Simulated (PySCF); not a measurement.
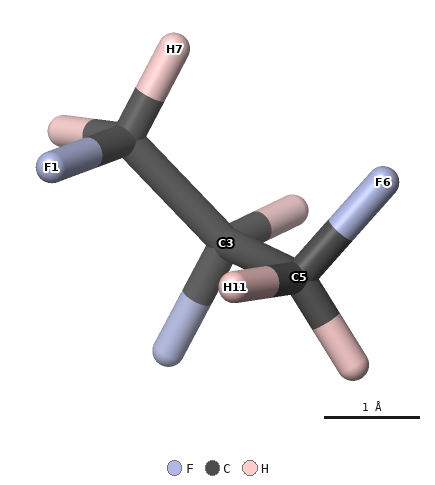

The input geometry (stick view, seen at a tilt; atoms are numbered from 1 in the order of the input).

C$_{3}$H$_{5}$F$_{3}$: NMR shielding calculation

System: C$_{3}$H$_{5}$F$_{3}$ (1,2,3-trifluoropropane).
Method: GIAO PBE0/pcSseg-1 NMR shielding, non-relativistic, gas phase (PySCF 2.14.0).

The geometry comes from this level: GFN2-xTB. Figures and captions count atoms from 1; the log counts them from 0 in places.

## Input
```
{"job": {"kind": "nmr", "xc": "PBE0", "basis": "pcSseg-1"}, "charge": 0, "multiplicity": 1}
F     -1.172594     1.531226    -0.326393
C     -1.256311     0.166303    -0.276904
C     -0.051919    -0.431160     0.448118
F     -0.135336    -0.166989     1.795256
C      1.280810     0.114420    -0.069455
F      1.548401    -0.447442    -1.288000
H     -1.282857    -0.195588    -1.308959
H     -2.181805    -0.082516     0.250329
H     -0.077953    -1.523709     0.340581
H      2.092459    -0.161620     0.610567
H      1.242530     1.199744    -0.201105
```

The first line tells a small driver script what to run in PySCF; the rest is the geometry in Å.

Run on 1 CPU thread, shared host.

Launch command:
```bash
OMP_NUM_THREADS=1 python <driver script> task.json out
```

## The program's output
```
coarse grid: 9616 points
cycle   1  E = -416.2422106052  dE =  6.105e-01  |g| = 7.184e-01  |ddm| = 2.668e+00
cycle   2  E = -416.1584258729  dE =  8.378e-02  |g| = 1.056e+00  |ddm| = 1.021e+00
cycle   3  E = -416.3215267131  dE = -1.631e-01  |g| = 4.792e-02  |ddm| = 6.402e-01
cycle   4  E = -416.3219037959  dE = -3.771e-04  |g| = 1.925e-02  |ddm| = 4.005e-02
cycle   5  E = -416.3219701015  dE = -6.631e-05  |g| = 7.012e-03  |ddm| = 1.648e-02
cycle   6  E = -416.3219766557  dE = -6.554e-06  |g| = 1.926e-03  |ddm| = 4.631e-03
final grid: 95296 points
cycle   7  E = -416.3770267593  dE = -3.913e-05  |g| = 7.594e-03  |ddm| = 1.855e-02
cycle   8  E = -416.3770172691  dE =  9.490e-06  |g| = 1.101e-02  |ddm| = 1.100e-02
cycle   9  E = -416.3770379744  dE = -2.071e-05  |g| = 7.665e-04  |ddm| = 6.074e-03
cycle  10  E = -416.3770380808  dE = -1.064e-07  |g| = 1.966e-04  |ddm| = 7.044e-04
cycle  11  E = -416.3770380874  dE = -6.611e-09  |g| = 3.333e-05  |ddm| = 1.394e-04
cycle  12  E = -416.3770380875  dE = -1.311e-10  |g| = 1.838e-05  |ddm| = 3.197e-05
```

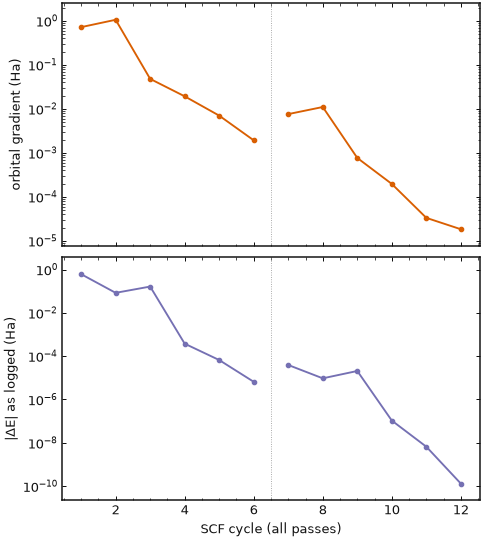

Convergence of the self-consistent field: orbital gradient and size of the energy change against the SCF cycle. The dotted line marks the change from a coarse to the final integration grid. The first 6 cycles use a coarse grid, the final grid takes over at cycle 7, and the field converges after 12 cycles in all.

```
converged SCF energy = -416.3770380875

GIAO shielding tensors (ppm)
atom      isotropic    diamagn.    paramagn.     s11        s22        s33       span
  0 F      441.643     472.626     -30.983    412.249    439.547    473.134     60.886
  1 C      102.166     242.401    -140.236     72.881     84.481    149.135     76.254
  2 C       93.060     243.919    -150.858     66.916     76.752    135.513     68.597
  3 F      403.151     472.522     -69.371    352.473    415.006    441.974     89.501
  4 C      106.378     242.256    -135.878     71.936     80.451    166.746     94.810
  5 F      438.065     472.236     -34.172    399.186    435.781    479.226     80.040
  6 H       26.852      28.499      -1.648     23.444     26.460     30.651      7.208
  7 H       26.486      27.597      -1.111     22.392     26.083     30.982      8.590
  8 H       26.983      29.468      -2.485     23.812     27.484     29.652      5.839
  9 H       26.807      27.857      -1.051     22.902     27.218     30.299      7.397
 10 H       26.370      28.307      -1.937     23.575     26.694     28.842      5.267
```

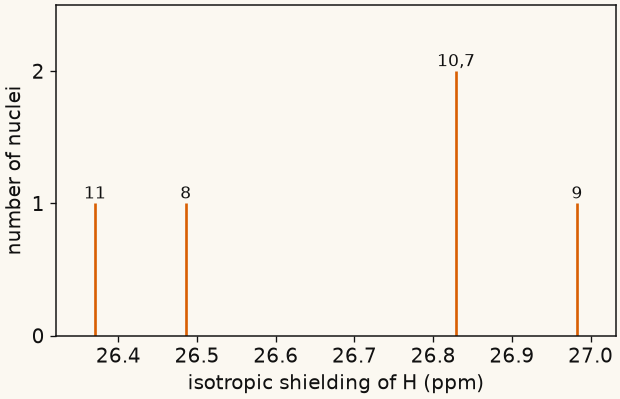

Isotropic shieldings of the hydrogen nuclei in this fixed geometry, labelled by atom number; shielding grows to the right, so chemical shift grows to the left. The least shielded is H11 (26.4 ppm), the most shielded H9 (27.0 ppm).

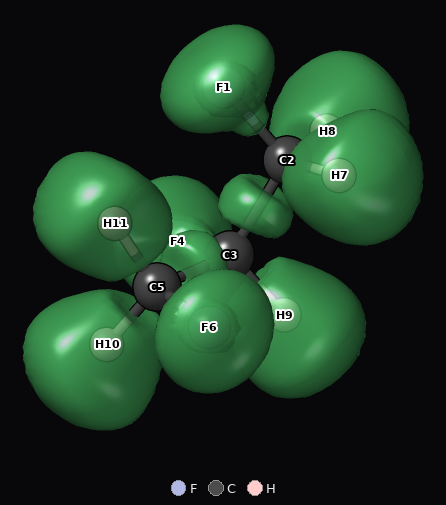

Isosurface of the electron localisation function at 0.75 (green), seen at an oblique angle. Core shells and regions of very low density are left out. Values along the shortest contacts: C–F (1.37 Å): the ELF peaks at about 0.85 between the atoms, which marks a shared but strongly polarised pair. C–C (1.53 Å): the ELF peaks at about 0.95 between the atoms (localised, shared-pair bonding).

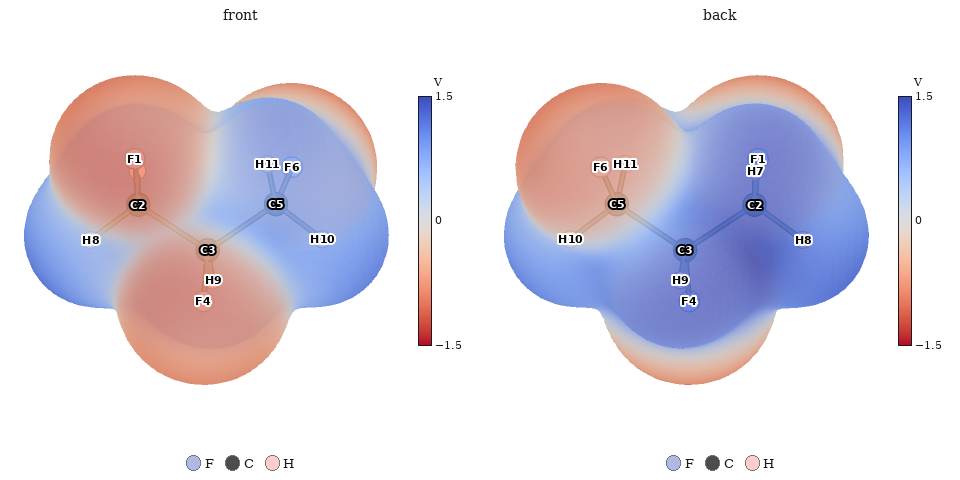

The molecular electrostatic potential painted on the density surface at 0.002 e/bohr³, seen face on and from behind; red is negative and blue positive. Its dipole moment is 1.34 D.

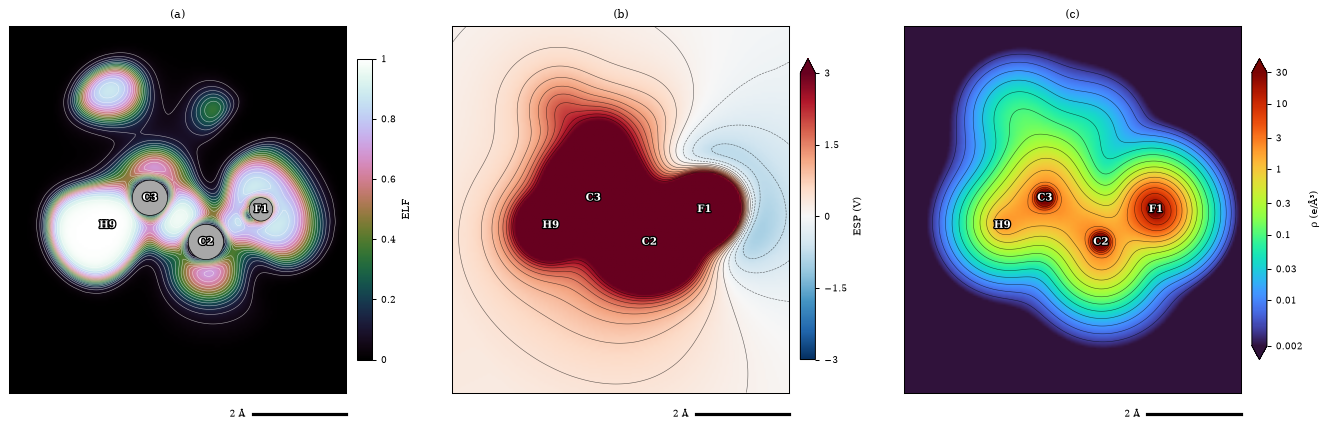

(a) electron localisation function; (b) electrostatic potential; (c) electron density on the plane of atoms F1, C2 and C3. Grey discs, where drawn, cover atomic cores. The section cuts through F, C and H sites. C–F (1.37 Å): ρ is about 2.1 e/Å³ halfway, with its minimum of 1.7 e/Å³ about 0.5 Å from C; the ELF peaks at about 0.85 between the atoms, which marks a shared but strongly polarised pair.

## Results in brief

| quantity | value |
| --- | --- |
| outcome | converged |
| total energy | −416.377038 hartree |
| HOMO | −9.37 eV |
| LUMO | 1.52 eV |
| dipole moment | 1.34 D |
| isotropic shielding, F | 403.2 to 441.6 ppm |
| isotropic shielding, C | 93.1 to 106.4 ppm |
| isotropic shielding, H | 26.4 to 27.0 ppm |
| wall time | 11 s |
| peak memory | 0.59 GiB |

Hardware: one thread of Arm Neoverse V2. The machine was shared with other jobs.
